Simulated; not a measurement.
CH₄AlClO···H₂O

```xyz
11

Al   -0.6950    0.2984    0.4616
O     1.6834    1.0244   -1.4801
C    -0.3688   -1.6165    0.5059
O    -2.0987    0.9366   -0.2813
H     1.8489    1.5562   -0.6781
Cl    0.5824    1.6750    1.6221
H     2.2792    0.2619   -1.3531
H     0.5488   -1.8673    1.0736
H    -1.2244   -2.1394    0.9822
H    -0.2699   -2.0156   -0.5247
H    -2.2858    1.8863   -0.3279
```

Not at a stationary point (largest force 0.9 eV/Å).

Method: RKS PBE-D4/def2-SVP.

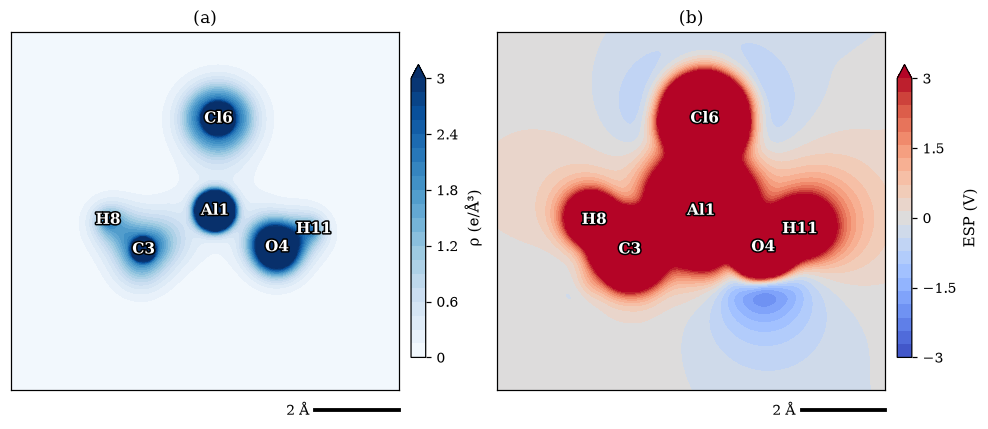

Figure 1. (a) total electron density; (b) electrostatic potential on the plane of atoms Al1, C3 and H8.

Q: Read the bonding off the picture.

A:
- The section cuts through Al, C, O, Cl and H sites.
- Al–O (1.71 Å): the density is about 0.82 e/Å³ at the midpoint.
- C–Al (1.94 Å): the density is about 0.72 e/Å³ at the midpoint.
- Al–Cl (2.21 Å): ρ is about 0.58 e/Å³ halfway.
- O–H (0.97 Å): ρ is about 3.6 e/Å³ halfway.
- C–H (1.11 Å): ρ at the midpoint is about 1.8 e/Å³.
- Outside the dense part of the complex the potential is most negative (−2.0 V) near O4.

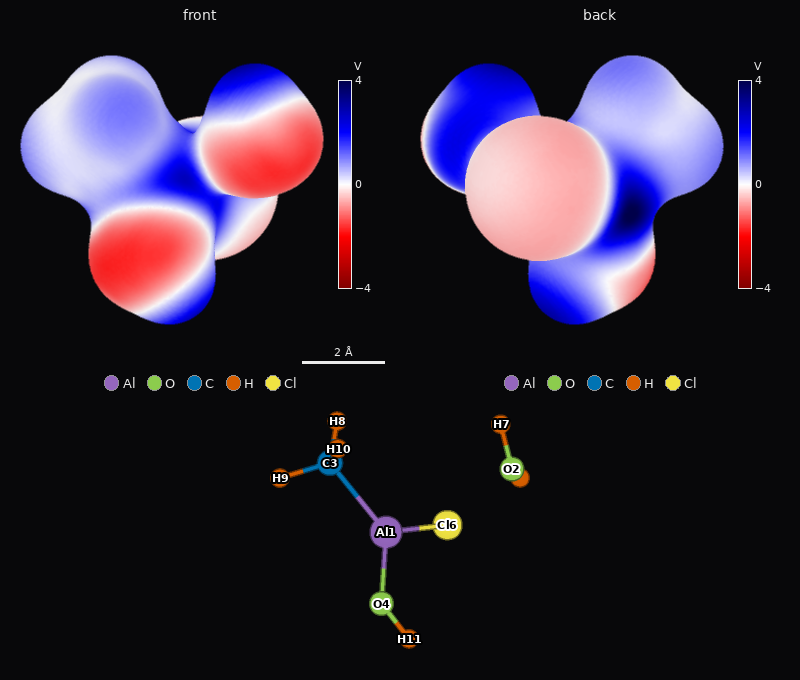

Figure 2. The molecular electrostatic potential painted on the density surface at 0.004 e/bohr³, seen from the front and from behind; red is negative and blue positive. The bare structure is drawn below in the same view.

Q: Which sites attract a positive test charge, and which a negative one?

A: A positive charge is drawn to the negative regions and a negative charge to the positive ones. The most negative region (about −1.7 V, or −39 kcal/mol for a unit charge) lies over O4, the most positive (about +3.6 V, or +83 kcal/mol for a unit charge) over Al1. O4 is a likely acceptor of a hydrogen bond.

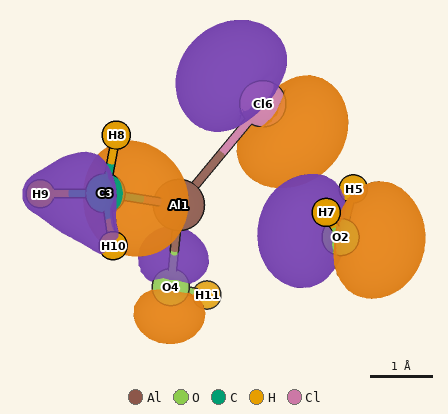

Figure 3. The HOMO at ±0.1 Å⁻³ᐟ² (orange and purple are the two phases), seen from one side.

Q: What is the character of this orbital?

A: It lies mainly on O2 (about 40 %), Cl6 (about 30 %) and C3 (about 10 %). Its energy is −7.04 eV.

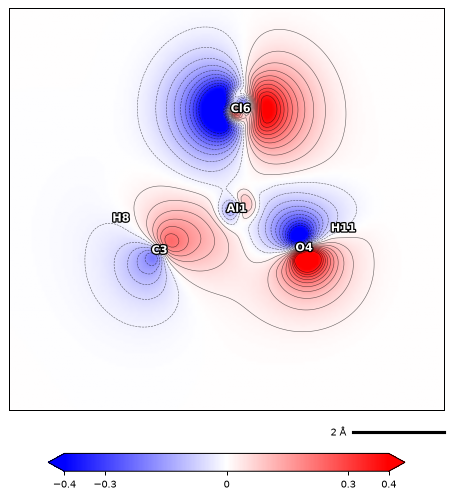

Figure 4. The HOMO−1 on the plane of atoms Al1, C3 and H8 (values in Å⁻³ᐟ²; the overall sign is arbitrary).

Q: Where does this orbital lie, and at what energy?

A: It lies mainly on Cl6 (about 50 %), O2 (about 25 %) and O4 (about 10 %); largely a combination of lone pairs on Cl6, O2 and O4. Its energy is −7.08 eV.

Cost: the PBE-D4/def2-SVP relaxation behind this (11 atoms in its input) took 13 s of wall time on 2 threads of Intel Xeon 6975P-C (Granite Rapids), with a peak memory of 0.17 GiB. The command was `dft run input.yaml --threads 2 --pin off --max-ram 3072MiB --backend cpu --events-out ev --progress --plain --runs-dir out`. The host was shared with other jobs. The program was a development build.
